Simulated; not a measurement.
# Molecular dynamics, with input and output: HfNH₃Cl₂F (part 1 of 4)

- system: HfNH₃Cl₂F, multiplicity 2
- method: UKS PBE-D4/def2-SVP

It belongs to a series of runs on one base structure; here: dynamics from the highest image of the converged band. Figures and captions count atoms from 1; the log counts them from 0 in places.

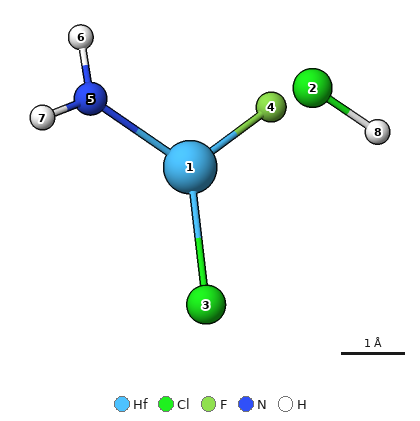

Fig. 1: The structure as given in the input (ball-and-stick view, seen at a tilt; atoms are numbered from 1 in the order of the input). Sticks mark near contacts. Bond lengths as drawn: Cl–H 1.30 Å, Cl–Hf 2.38 Å, F–Hf 1.92 Å, Hf–N 2.02 Å and H–N 1.03 Å.

**Summary**

- outcome: finished
- mean temperature over the second half: 128 K
- trajectory: 200 steps, 100 fs
- ensemble: nve
- temperature in the input: 300.0 K
- time step: 0.5 fs
- potential energy (last step): −30587.3633 eV
- mean-field energy (last step): −30587.1829 eV
- ⟨S²⟩ (last step): 0.753
- largest force (length of the vector) (last step): 1.472 eV/Å
- hardware: 4 threads of Arm Neoverse V2, 24 GiB of memory available, shared host
- wall time: 6.8 min (CPU time 26 min)
- peak memory: 0.21 GiB

**Remarks**

So short a trajectory is not equilibrated.

**The input**
```yaml
crystal:
  periodic: [false, false, false]
  atoms:
    - { symbol: Hf, position_ang: [-0.016992, 0.015849, -0.441437] }
    - { symbol: Cl, position_ang: [-0.186561, -0.562589, 3.133362] }
    - { symbol: Cl, position_ang: [2.357624, -0.020605, -0.315949] }
    - { symbol: F, position_ang: [-1.144789, 1.50434, 0.003237] }
    - { symbol: "N", position_ang: [-1.014287, -1.698421, -0.820559] }
    - { symbol: H, position_ang: [-2.036841, -1.803767, -0.809886] }
    - { symbol: H, position_ang: [-0.603065, -2.620473, -1.010258] }
    - { symbol: H, position_ang: [0.46641, 0.525667, 3.411988] }
magnetization:
  spin_polarized: true
  initial_magnetization: 1
basis:
  gaussian: { orbitals: def2-SVP }
hamiltonian:
  xc: pbe
  dispersion: d4
md:
  timestep: 0.5
  n_steps: 200
  ensemble: nve
  temperature: 300.0
  initial_velocities: maxwell_boltzmann
  seed: 9019
```

Launched with:
```bash
dft run input.yaml --threads 4 --pin off --max-ram 5120MiB --backend cpu --events-out ev --progress --plain --runs-dir out
```

**Output**
```
Engine: dft, aarch64-unknown-linux-gnu
Functional definition: PBE
  parameter kappa = 0.804
  parameter beta = 0.06672455060314922
  exchange = pbe_x(kappa = kappa, mu = beta*pi^2/3)
  correlation = pbe_c(beta = beta)
1198 factors; their error is unknown
mean field evaluation 1: about -30576.5846 eV, gradient 5.2e1 eV
mean field evaluation 2: about -30488.6850 eV, gradient 1.4e2 eV
mean field evaluation 4: about -30586.4668 eV, gradient 1.5e1 eV
mean field evaluation 8: about -30587.3949 eV, gradient 1.7e-1 eV
mean field evaluation 16: about -30587.2995 eV, gradient 1.1e-3 eV
mean field -30587.29952474 eV, -1124.0625247179 hartree, gradient 2.5e-5 eV, S^2 0.752926; 0 other end points of the search recorded, 0 dependent functions left out
the calculation of the forces begins
reference -30587.29959644 eV, -1124.0625273527 hartree; 33, 32 occupied and 78, 79 virtual orbitals, 1198 factors
md step     0: t =     0.00 fs  T =   300.0 K  F+E_penalty+E_count = -30587.48644331 eV  E_kin = 0.232668 eV  conserved = -30587.25377531 eV  (34 SCF iters)
these checks for a lower state are left out or cut short: starts, cluster_reference, orbital_swaps, neighbouring_geometries, increment
1198 factors; their error is unknown
mean field -30587.29714103 eV, -1124.0624371182 hartree, gradient 1.7e-5 eV, S^2 0.752895; 0 other end points of the search recorded, 0 dependent functions left out
the calculation of the forces begins
reference -30587.29721272 eV, -1124.0624397528 hartree; 33, 32 occupied and 78, 79 virtual orbitals, 1198 factors
md step     1: t =     0.50 fs  T =   297.3 K  F+E_penalty+E_count = -30587.48430926 eV  E_kin = 0.230558 eV  conserved = -30587.25375141 eV  (34 SCF iters, 3 dispersion substeps)
[... from here on the SCF iterations and repeated set-up lines of each step are left out, up to the last step ...]
md step     2: t =     1.00 fs  T =   289.0 K  F+E_penalty+E_count = -30587.47777504 eV  E_kin = 0.224119 eV  conserved = -30587.25365631 eV  (34 SCF iters, 3 dispersion substeps)
md step     3: t =     1.50 fs  T =   277.0 K  F+E_penalty+E_count = -30587.46836733 eV  E_kin = 0.214851 eV  conserved = -30587.25351639 eV  (34 SCF iters, 3 dispersion substeps)
md step     4: t =     2.00 fs  T =   264.2 K  F+E_penalty+E_count = -30587.45829277 eV  E_kin = 0.204913 eV  conserved = -30587.25337950 eV  (34 SCF iters, 3 dispersion substeps)
md step     5: t =     2.50 fs  T =   253.2 K  F+E_penalty+E_count = -30587.44969361 eV  E_kin = 0.196397 eV  conserved = -30587.25329698 eV  (34 SCF iters, 3 dispersion substeps)
md step     6: t =     3.00 fs  T =   245.7 K  F+E_penalty+E_count = -30587.44386222 eV  E_kin = 0.190563 eV  conserved = -30587.25329942 eV  (34 SCF iters, 3 dispersion substeps)
md step     7: t =     3.50 fs  T =   241.6 K  F+E_penalty+E_count = -30587.44077488 eV  E_kin = 0.187394 eV  conserved = -30587.25338132 eV  (34 SCF iters, 3 dispersion substeps)
md step     8: t =     4.00 fs  T =   239.4 K  F+E_penalty+E_count = -30587.43917638 eV  E_kin = 0.185672 eV  conserved = -30587.25350389 eV  (34 SCF iters, 3 dispersion substeps)
md step     9: t =     4.50 fs  T =   236.7 K  F+E_penalty+E_count = -30587.43716971 eV  E_kin = 0.183555 eV  conserved = -30587.25361520 eV  (34 SCF iters, 3 dispersion substeps)
md step    10: t =     5.00 fs  T =   231.2 K  F+E_penalty+E_count = -30587.43301131 eV  E_kin = 0.179337 eV  conserved = -30587.25367415 eV  (33 SCF iters, 3 dispersion substeps)
md step    11: t =     5.50 fs  T =   221.9 K  F+E_penalty+E_count = -30587.42575026 eV  E_kin = 0.172085 eV  conserved = -30587.25366528 eV  (33 SCF iters, 3 dispersion substeps)
md step    12: t =     6.00 fs  T =   208.7 K  F+E_penalty+E_count = -30587.41548396 eV  E_kin = 0.161885 eV  conserved = -30587.25359869 eV  (33 SCF iters, 3 dispersion substeps)
md step    13: t =     6.50 fs  T =   193.0 K  F+E_penalty+E_count = -30587.40321695 eV  E_kin = 0.149716 eV  conserved = -30587.25350081 eV  (33 SCF iters, 3 dispersion substeps)
md step    14: t =     7.00 fs  T =   176.7 K  F+E_penalty+E_count = -30587.39046095 eV  E_kin = 0.137059 eV  conserved = -30587.25340148 eV  (33 SCF iters, 3 dispersion substeps)
md step    15: t =     7.50 fs  T =   161.7 K  F+E_penalty+E_count = -30587.37876559 eV  E_kin = 0.125440 eV  conserved = -30587.25332534 eV  (33 SCF iters, 3 dispersion substeps)
md step    16: t =     8.00 fs  T =   149.6 K  F+E_penalty+E_count = -30587.36932715 eV  E_kin = 0.116041 eV  conserved = -30587.25328625 eV  (33 SCF iters, 3 dispersion substeps)
md step    17: t =     8.50 fs  T =   141.2 K  F+E_penalty+E_count = -30587.36275982 eV  E_kin = 0.109472 eV  conserved = -30587.25328749 eV  (33 SCF iters, 3 dispersion substeps)
md step    18: t =     9.00 fs  T =   136.3 K  F+E_penalty+E_count = -30587.35904171 eV  E_kin = 0.105719 eV  conserved = -30587.25332267 eV  (33 SCF iters, 3 dispersion substeps)
md step    19: t =     9.50 fs  T =   134.4 K  F+E_penalty+E_count = -30587.35760912 eV  E_kin = 0.104229 eV  conserved = -30587.25338043 eV  (33 SCF iters, 3 dispersion substeps)
md step    20: t =    10.00 fs  T =   134.2 K  F+E_penalty+E_count = -30587.35753900 eV  E_kin = 0.104092 eV  conserved = -30587.25344728 eV  (33 SCF iters, 3 dispersion substeps)
md step    21: t =    10.50 fs  T =   134.4 K  F+E_penalty+E_count = -30587.35776406 eV  E_kin = 0.104253 eV  conserved = -30587.25351103 eV  (33 SCF iters, 3 dispersion substeps)
md step    22: t =    11.00 fs  T =   133.7 K  F+E_penalty+E_count = -30587.35727593 eV  E_kin = 0.103715 eV  conserved = -30587.25356070 eV  (33 SCF iters, 3 dispersion substeps)
md step    23: t =    11.50 fs  T =   131.2 K  F+E_penalty+E_count = -30587.35530769 eV  E_kin = 0.101722 eV  conserved = -30587.25358565 eV  (33 SCF iters, 3 dispersion substeps)
md step    24: t =    12.00 fs  T =   126.3 K  F+E_penalty+E_count = -30587.35150402 eV  E_kin = 0.097928 eV  conserved = -30587.25357589 eV  (33 SCF iters, 3 dispersion substeps)
md step    25: t =    12.50 fs  T =   119.3 K  F+E_penalty+E_count = -30587.34607018 eV  E_kin = 0.092544 eV  conserved = -30587.25352605 eV  (33 SCF iters, 3 dispersion substeps)
md step    26: t =    13.00 fs  T =   111.4 K  F+E_penalty+E_count = -30587.33983809 eV  E_kin = 0.086396 eV  conserved = -30587.25344256 eV  (34 SCF iters, 3 dispersion substeps)
md step    27: t =    13.50 fs  T =   104.2 K  F+E_penalty+E_count = -30587.33414868 eV  E_kin = 0.080801 eV  conserved = -30587.25334778 eV  (34 SCF iters, 3 dispersion substeps)
md step    28: t =    14.00 fs  T =    99.6 K  F+E_penalty+E_count = -30587.33049680 eV  E_kin = 0.077222 eV  conserved = -30587.25327501 eV  (34 SCF iters, 3 dispersion substeps)
md step    29: t =    14.50 fs  T =    99.0 K  F+E_penalty+E_count = -30587.33002256 eV  E_kin = 0.076770 eV  conserved = -30587.25325305 eV  (33 SCF iters, 3 dispersion substeps)
md step    30: t =    15.00 fs  T =   102.9 K  F+E_penalty+E_count = -30587.33307343 eV  E_kin = 0.079782 eV  conserved = -30587.25329126 eV  (33 SCF iters, 3 dispersion substeps)
md step    31: t =    15.50 fs  T =   110.5 K  F+E_penalty+E_count = -30587.33906440 eV  E_kin = 0.085691 eV  conserved = -30587.25337360 eV  (33 SCF iters, 3 dispersion substeps)
md step    32: t =    16.00 fs  T =   120.2 K  F+E_penalty+E_count = -30587.34671376 eV  E_kin = 0.093245 eV  conserved = -30587.25346874 eV  (33 SCF iters, 3 dispersion substeps)
md step    33: t =    16.50 fs  T =   130.2 K  F+E_penalty+E_count = -30587.35451920 eV  E_kin = 0.100974 eV  conserved = -30587.25354545 eV  (33 SCF iters, 3 dispersion substeps)
md step    34: t =    17.00 fs  T =   138.8 K  F+E_penalty+E_count = -30587.36124112 eV  E_kin = 0.107656 eV  conserved = -30587.25358483 eV  (33 SCF iters, 3 dispersion substeps)
md step    35: t =    17.50 fs  T =   145.2 K  F+E_penalty+E_count = -30587.36620834 eV  E_kin = 0.112625 eV  conserved = -30587.25358310 eV  (33 SCF iters, 3 dispersion substeps)
md step    36: t =    18.00 fs  T =   149.4 K  F+E_penalty+E_count = -30587.36939572 eV  E_kin = 0.115848 eV  conserved = -30587.25354729 eV  (33 SCF iters, 3 dispersion substeps)
md step    37: t =    18.50 fs  T =   151.9 K  F+E_penalty+E_count = -30587.37132956 eV  E_kin = 0.117840 eV  conserved = -30587.25348927 eV  (33 SCF iters, 3 dispersion substeps)
md step    38: t =    19.00 fs  T =   154.1 K  F+E_penalty+E_count = -30587.37290577 eV  E_kin = 0.119483 eV  conserved = -30587.25342240 eV  (33 SCF iters, 3 dispersion substeps)
md step    39: t =    19.50 fs  T =   157.1 K  F+E_penalty+E_count = -30587.37517393 eV  E_kin = 0.121813 eV  conserved = -30587.25336086 eV  (33 SCF iters, 3 dispersion substeps)
md step    40: t =    20.00 fs  T =   162.2 K  F+E_penalty+E_count = -30587.37910015 eV  E_kin = 0.125779 eV  conserved = -30587.25332087 eV  (33 SCF iters, 3 dispersion substeps)
md step    41: t =    20.50 fs  T =   170.2 K  F+E_penalty+E_count = -30587.38530738 eV  E_kin = 0.131990 eV  conserved = -30587.25331770 eV  (33 SCF iters, 3 dispersion substeps)
md step    42: t =    21.00 fs  T =   181.1 K  F+E_penalty+E_count = -30587.39383089 eV  E_kin = 0.140469 eV  conserved = -30587.25336167 eV  (34 SCF iters, 3 dispersion substeps)
md step    43: t =    21.50 fs  T =   194.1 K  F+E_penalty+E_count = -30587.40396559 eV  E_kin = 0.150515 eV  conserved = -30587.25345042 eV  (34 SCF iters, 3 dispersion substeps)
md step    44: t =    22.00 fs  T =   207.3 K  F+E_penalty+E_count = -30587.41430887 eV  E_kin = 0.160743 eV  conserved = -30587.25356628 eV  (34 SCF iters, 3 dispersion substeps)
md step    45: t =    22.50 fs  T =   218.4 K  F+E_penalty+E_count = -30587.42304995 eV  E_kin = 0.169372 eV  conserved = -30587.25367768 eV  (34 SCF iters, 3 dispersion substeps)
md step    46: t =    23.00 fs  T =   225.3 K  F+E_penalty+E_count = -30587.42846880 eV  E_kin = 0.174721 eV  conserved = -30587.25374828 eV  (34 SCF iters, 3 dispersion substeps)
md step    47: t =    23.50 fs  T =   226.6 K  F+E_penalty+E_count = -30587.42950177 eV  E_kin = 0.175752 eV  conserved = -30587.25374976 eV  (34 SCF iters, 3 dispersion substeps)
md step    48: t =    24.00 fs  T =   222.4 K  F+E_penalty+E_count = -30587.42617356 eV  E_kin = 0.172499 eV  conserved = -30587.25367419 eV  (34 SCF iters, 3 dispersion substeps)
md step    49: t =    24.50 fs  T =   214.3 K  F+E_penalty+E_count = -30587.41970619 eV  E_kin = 0.166165 eV  conserved = -30587.25354107 eV  (34 SCF iters, 3 dispersion substeps)
md step    50: t =    25.00 fs  T =   204.8 K  F+E_penalty+E_count = -30587.41220306 eV  E_kin = 0.158809 eV  conserved = -30587.25339423 eV  (34 SCF iters, 3 dispersion substeps)
md step    51: t =    25.50 fs  T =   196.9 K  F+E_penalty+E_count = -30587.40596325 eV  E_kin = 0.152677 eV  conserved = -30587.25328669 eV  (34 SCF iters, 3 dispersion substeps)
md step    52: t =    26.00 fs  T =   192.6 K  F+E_penalty+E_count = -30587.40266092 eV  E_kin = 0.149402 eV  conserved = -30587.25325876 eV  (33 SCF iters, 3 dispersion substeps)
md step    53: t =    26.50 fs  T =   192.6 K  F+E_penalty+E_count = -30587.40272898 eV  E_kin = 0.149410 eV  conserved = -30587.25331872 eV  (34 SCF iters, 3 dispersion substeps)
md step    54: t =    27.00 fs  T =   195.7 K  F+E_penalty+E_count = -30587.40523020 eV  E_kin = 0.151791 eV  conserved = -30587.25343968 eV  (35 SCF iters, 3 dispersion substeps)
md step    55: t =    27.50 fs  T =   199.5 K  F+E_penalty+E_count = -30587.40827106 eV  E_kin = 0.154699 eV  conserved = -30587.25357214 eV  (35 SCF iters, 3 dispersion substeps)
md step    56: t =    28.00 fs  T =   201.3 K  F+E_penalty+E_count = -30587.40976077 eV  E_kin = 0.156094 eV  conserved = -30587.25366675 eV  (35 SCF iters, 3 dispersion substeps)
md step    57: t =    28.50 fs  T =   199.2 K  F+E_penalty+E_count = -30587.40817780 eV  E_kin = 0.154485 eV  conserved = -30587.25369316 eV  (35 SCF iters, 3 dispersion substeps)
md step    58: t =    29.00 fs  T =   192.6 K  F+E_penalty+E_count = -30587.40305307 eV  E_kin = 0.149405 eV  conserved = -30587.25364791 eV  (34 SCF iters, 3 dispersion substeps)
md step    59: t =    29.50 fs  T =   182.4 K  F+E_penalty+E_count = -30587.39503867 eV  E_kin = 0.141487 eV  conserved = -30587.25355143 eV  (34 SCF iters, 3 dispersion substeps)
md step    60: t =    30.00 fs  T =   170.4 K  F+E_penalty+E_count = -30587.38560154 eV  E_kin = 0.132164 eV  conserved = -30587.25343772 eV  (35 SCF iters, 3 dispersion substeps)
md step    61: t =    30.50 fs  T =   158.8 K  F+E_penalty+E_count = -30587.37649837 eV  E_kin = 0.123157 eV  conserved = -30587.25334145 eV  (34 SCF iters, 3 dispersion substeps)
md step    62: t =    31.00 fs  T =   149.5 K  F+E_penalty+E_count = -30587.36923169 eV  E_kin = 0.115945 eV  conserved = -30587.25328686 eV  (35 SCF iters, 3 dispersion substeps)
md step    63: t =    31.50 fs  T =   143.6 K  F+E_penalty+E_count = -30587.36466086 eV  E_kin = 0.111378 eV  conserved = -30587.25328295 eV  (35 SCF iters, 3 dispersion substeps)
md step    64: t =    32.00 fs  T =   141.2 K  F+E_penalty+E_count = -30587.36285493 eV  E_kin = 0.109531 eV  conserved = -30587.25332364 eV  (35 SCF iters, 3 dispersion substeps)
md step    65: t =    32.50 fs  T =   141.6 K  F+E_penalty+E_count = -30587.36317822 eV  E_kin = 0.109784 eV  conserved = -30587.25339417 eV  (34 SCF iters, 3 dispersion substeps)
md step    66: t =    33.00 fs  T =   143.2 K  F+E_penalty+E_count = -30587.36452205 eV  E_kin = 0.111045 eV  conserved = -30587.25347656 eV  (34 SCF iters, 3 dispersion substeps)
md step    67: t =    33.50 fs  T =   144.5 K  F+E_penalty+E_count = -30587.36559078 eV  E_kin = 0.112037 eV  conserved = -30587.25355390 eV  (34 SCF iters, 3 dispersion substeps)
md step    68: t =    34.00 fs  T =   143.9 K  F+E_penalty+E_count = -30587.36518047 eV  E_kin = 0.111570 eV  conserved = -30587.25361064 eV  (34 SCF iters, 3 dispersion substeps)
md step    69: t =    34.50 fs  T =   140.3 K  F+E_penalty+E_count = -30587.36243329 eV  E_kin = 0.108801 eV  conserved = -30587.25363277 eV  (34 SCF iters, 3 dispersion substeps)
md step    70: t =    35.00 fs  T =   133.4 K  F+E_penalty+E_count = -30587.35705715 eV  E_kin = 0.103447 eV  conserved = -30587.25361028 eV  (34 SCF iters, 3 dispersion substeps)
md step    71: t =    35.50 fs  T =   123.7 K  F+E_penalty+E_count = -30587.34947084 eV  E_kin = 0.095928 eV  conserved = -30587.25354243 eV  (34 SCF iters, 3 dispersion substeps)
md step    72: t =    36.00 fs  T =   112.6 K  F+E_penalty+E_count = -30587.34079639 eV  E_kin = 0.087353 eV  conserved = -30587.25344322 eV  (34 SCF iters, 3 dispersion substeps)
md step    73: t =    36.50 fs  T =   102.2 K  F+E_penalty+E_count = -30587.33262336 eV  E_kin = 0.079281 eV  conserved = -30587.25334189 eV  (34 SCF iters, 3 dispersion substeps)
md step    74: t =    37.00 fs  T =    94.5 K  F+E_penalty+E_count = -30587.32654934 eV  E_kin = 0.073276 eV  conserved = -30587.25327372 eV  (35 SCF iters, 3 dispersion substeps)
md step    75: t =    37.50 fs  T =    90.7 K  F+E_penalty+E_count = -30587.32363867 eV  E_kin = 0.070375 eV  conserved = -30587.25326416 eV  (35 SCF iters, 3 dispersion substeps)
md step    76: t =    38.00 fs  T =    91.2 K  F+E_penalty+E_count = -30587.32404015 eV  E_kin = 0.070725 eV  conserved = -30587.25331468 eV  (35 SCF iters, 3 dispersion substeps)
md step    77: t =    38.50 fs  T =    94.9 K  F+E_penalty+E_count = -30587.32696705 eV  E_kin = 0.073565 eV  conserved = -30587.25340163 eV  (35 SCF iters, 3 dispersion substeps)
md step    78: t =    39.00 fs  T =   100.0 K  F+E_penalty+E_count = -30587.33105532 eV  E_kin = 0.077566 eV  conserved = -30587.25348918 eV  (35 SCF iters, 3 dispersion substeps)
md step    79: t =    39.50 fs  T =   104.9 K  F+E_penalty+E_count = -30587.33490748 eV  E_kin = 0.081360 eV  conserved = -30587.25354775 eV  (35 SCF iters, 3 dispersion substeps)
md step    80: t =    40.00 fs  T =   108.3 K  F+E_penalty+E_count = -30587.33755257 eV  E_kin = 0.083987 eV  conserved = -30587.25356509 eV  (35 SCF iters, 3 dispersion substeps)
md step    81: t =    40.50 fs  T =   109.7 K  F+E_penalty+E_count = -30587.33865073 eV  E_kin = 0.085105 eV  conserved = -30587.25354556 eV  (35 SCF iters, 3 dispersion substeps)
md step    82: t =    41.00 fs  T =   109.5 K  F+E_penalty+E_count = -30587.33844447 eV  E_kin = 0.084942 eV  conserved = -30587.25350239 eV  (34 SCF iters, 3 dispersion substeps)
md step    83: t =    41.50 fs  T =   108.5 K  F+E_penalty+E_count = -30587.33757008 eV  E_kin = 0.084121 eV  conserved = -30587.25344892 eV  (34 SCF iters, 3 dispersion substeps)
md step    84: t =    42.00 fs  T =   107.6 K  F+E_penalty+E_count = -30587.33685126 eV  E_kin = 0.083456 eV  conserved = -30587.25339561 eV  (34 SCF iters, 3 dispersion substeps)
md step    85: t =    42.50 fs  T =   108.0 K  F+E_penalty+E_count = -30587.33712773 eV  E_kin = 0.083777 eV  conserved = -30587.25335081 eV  (34 SCF iters, 3 dispersion substeps)
md step    86: t =    43.00 fs  T =   110.6 K  F+E_penalty+E_count = -30587.33911393 eV  E_kin = 0.085792 eV  conserved = -30587.25332222 eV  (34 SCF iters, 3 dispersion substeps)
md step    87: t =    43.50 fs  T =   116.0 K  F+E_penalty+E_count = -30587.34326670 eV  E_kin = 0.089949 eV  conserved = -30587.25331796 eV  (34 SCF iters, 3 dispersion substeps)
md step    88: t =    44.00 fs  T =   124.2 K  F+E_penalty+E_count = -30587.34965754 eV  E_kin = 0.096314 eV  conserved = -30587.25334398 eV  (34 SCF iters, 3 dispersion substeps)
md step    89: t =    44.50 fs  T =   134.7 K  F+E_penalty+E_count = -30587.35788013 eV  E_kin = 0.104479 eV  conserved = -30587.25340102 eV  (34 SCF iters, 3 dispersion substeps)
md step    90: t =    45.00 fs  T =   146.4 K  F+E_penalty+E_count = -30587.36704092 eV  E_kin = 0.113559 eV  conserved = -30587.25348228 eV  (34 SCF iters, 3 dispersion substeps)
md step    91: t =    45.50 fs  T =   157.7 K  F+E_penalty+E_count = -30587.37587597 eV  E_kin = 0.122305 eV  conserved = -30587.25357123 eV  (34 SCF iters, 3 dispersion substeps)
md step    92: t =    46.00 fs  T =   166.8 K  F+E_penalty+E_count = -30587.38301612 eV  E_kin = 0.129372 eV  conserved = -30587.25364402 eV  (34 SCF iters, 3 dispersion substeps)
md step    93: t =    46.50 fs  T =   172.4 K  F+E_penalty+E_count = -30587.38736601 eV  E_kin = 0.133691 eV  conserved = -30587.25367455 eV  (35 SCF iters, 3 dispersion substeps)
md step    94: t =    47.00 fs  T =   173.9 K  F+E_penalty+E_count = -30587.38850274 eV  E_kin = 0.134858 eV  conserved = -30587.25364515 eV  (34 SCF iters, 3 dispersion substeps)
md step    95: t =    47.50 fs  T =   172.0 K  F+E_penalty+E_count = -30587.38693717 eV  E_kin = 0.133380 eV  conserved = -30587.25355710 eV  (35 SCF iters, 3 dispersion substeps)
md step    96: t =    48.00 fs  T =   168.4 K  F+E_penalty+E_count = -30587.38407868 eV  E_kin = 0.130643 eV  conserved = -30587.25343589 eV  (34 SCF iters, 3 dispersion substeps)
```
